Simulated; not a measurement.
System: LaSi₂Ni₂, space group I4/mmm (No. 139) (cell built by us, not taken from a database).

Structure:
```xyz
5
Lattice="-2.0338 2.0338 4.8166 2.0338 -2.0338 4.8166 2.0338 2.0338 -4.8166" Properties=species:S:1:pos:R:3 pbc="T T T"
La    0.0000    0.0000    0.0000
Ni    0.0000    2.0338    2.4083
Ni    2.0338    0.0000    2.4083
Si    0.0000    0.0000    3.5501
Si    0.0000    0.0000    6.0831
```

One of the inputs:
```
crystal:
  lattice:
    - [-2.033530072, 2.033530072, 4.8181215408]
    - [2.033530072, -2.033530072, 4.8181215408]
    - [2.033530072, 2.033530072, -4.8181215408]
  atoms:
    - { symbol: La, position: [0.0, 0.0, 0.0] }
    - { symbol: Ni, position: [0.75, 0.25, 0.5], spin: 0.05 }
    - { symbol: Ni, position: [0.25, 0.75, 0.5], spin: -0.05 }
    - { symbol: Si, position: [0.3683572058, 0.3683572058, 0.0] }
    - { symbol: Si, position: [0.6316427942, 0.6316427942, 0.0] }
basis:
  ecutwfc: 420
  ecutrho_ratio: 4
kpoints:
  mp_grid: { grid: [8, 8, 8] }
hamiltonian:
  xc: pbe
  dispersion: d4
scf:
  occupations: { method: gaussian, width: 0.05 }
output:
  forces: true
  stress: true
  eigenvalues: true
  populations: true
magnetization:
  spin_polarized: true
relax:
  f_tol: 0.01
  max_steps: 40
  cell: { stress_tol: 0.1, fix: [volume] }
```

Launched with:
```bash
dft run input.yaml --threads 8 --pin off --max-ram 12288MiB --backend cpu --events-out ev --progress --plain --runs-dir out
```

Calculation: plane-wave density functional theory, PAW datasets, Gaussian smearing 0.05 eV: equation of state, the given zero-pressure cell scaled in volume with shape and atoms relaxed. Level: PBE with D4, collinear spin. The state reached is without moments.

```csv
setting,value
exact exchange fraction,0
fraction rule,fixed
exchange screening,0 1/Å
wave cutoff,420 eV
k mesh,8×8×8
```

V(given) is 15.94 Å³/atom.

What does the calculation give for the energy above the given cell and pressure against V/V(given)? The V/V(given) takes the values 0.96, 0.98, 1.00, 1.02, 1.04.

The energy above the given cell is 11.10 meV/atom at V/V(given) 0.96 and 9.56 meV/atom at 1.04; the lowest computed point is at V/V(given) 1.00 (0.00 meV/atom). The pressure falls from 5.81 GPa at V/V(given) 0.96 to −4.53 GPa at 1.04, and changes sign near 1.00. The bulk modulus is 129 GPa. The bulk modulus pressure slope is 5.14. The gap on the k mesh is 0 eV.

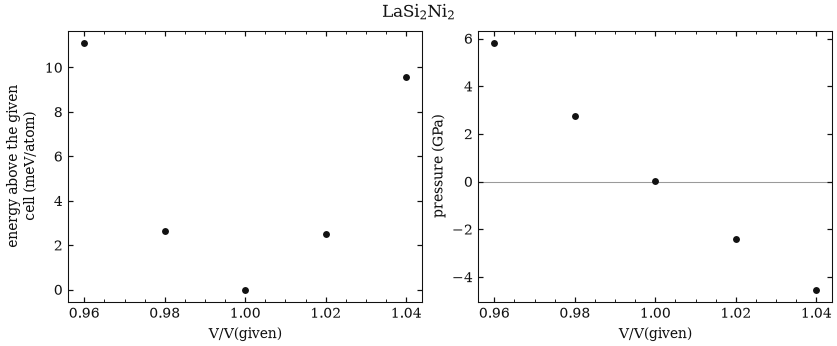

Keep in mind: no spin-orbit coupling, which matters for these elements; in some of the runs the starting moments died away.

Cost: 5 of the runs behind this (inputs of 5 atoms) needed 28 to 31 s of wall time each (median 30 s), on 8 threads of Arm Neoverse V1. The hosts were shared, and the program was a development build.
